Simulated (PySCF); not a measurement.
```xyz
30
charge 0, multiplicity 1
Ga   -0.1981    0.3468   -0.0029
O     0.1270    0.5327    2.2629
C     0.7531   -0.5835    2.8823
C    -0.3575   -1.3541    3.6168
C    -1.6031   -0.4717    3.4399
C    -1.0103    0.8708    3.0409
H     1.5263   -0.2196    3.5813
H     1.2499   -1.1613    2.0905
H    -0.5098   -2.3555    3.1912
H    -0.1019   -1.4843    4.6789
H    -2.2304   -0.8515    2.6206
H    -2.2211   -0.4097    4.3467
H    -1.6642    1.4971    2.4194
H    -0.6902    1.4564    3.9238
O    -0.5307    0.1906   -2.2691
C     0.0553   -0.9445   -2.8925
C     1.3137   -0.4414   -3.6223
C     1.2705    1.0823   -3.4293
C    -0.1773    1.3310   -3.0362
H    -0.6731   -1.3841   -3.5959
H     0.2612   -1.6821   -2.1042
H     2.2310   -0.8743   -3.2005
H     1.2791   -0.7148   -4.6872
H     1.9296    1.3844   -2.6026
H     1.5684    1.6415   -4.3277
H    -0.3384    2.2174   -2.4081
H    -0.8375    1.3972   -3.9221
H     1.3733    0.2603   -0.2187
H    -0.9510    1.7381    0.0038
H    -0.9875   -1.0154    0.2071
```

Work out the structure from the coordinates.

The molecule is C₈H₁₉GaO₂. The point group is C2. Coordination: 1 Ga trigonal bipyramidal; 2 O trigonal pyramidal; 8 C tetrahedral.

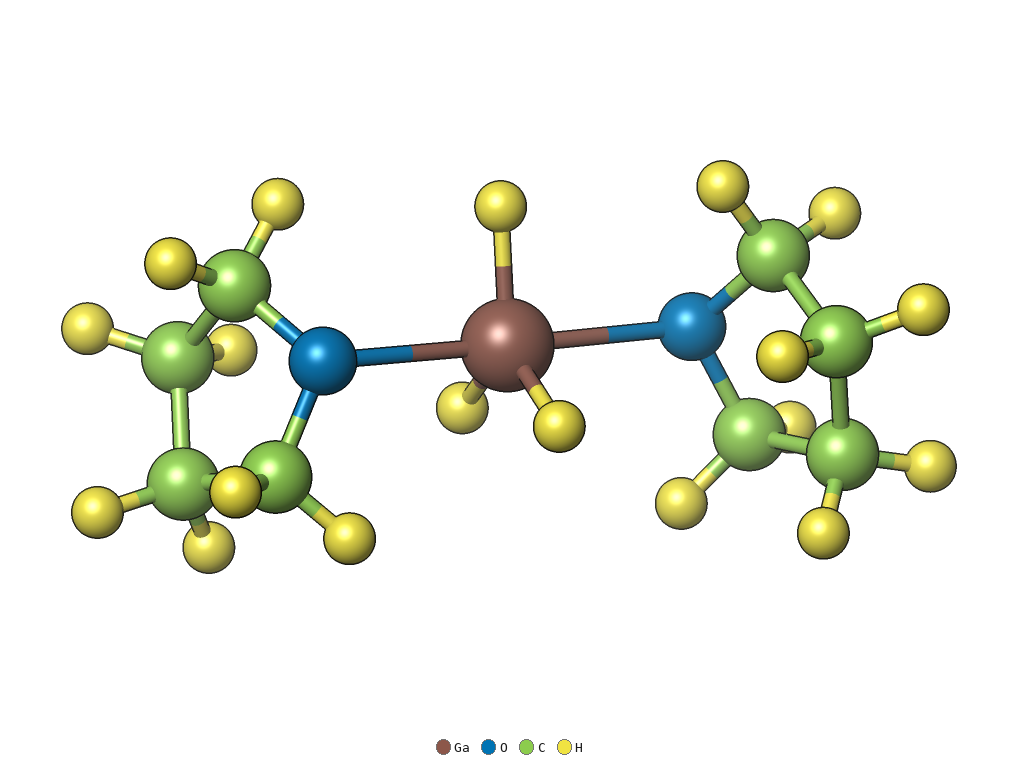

Simulated data, not a measurement (program: PySCF).

The TDDFT B3LYP/def2-SVPD run behind this (30 atoms in its input) took 95 s on 2 threads of AMD EPYC 9R45, with a peak memory of 3.2 GiB. The host was shared, so the time is rough.
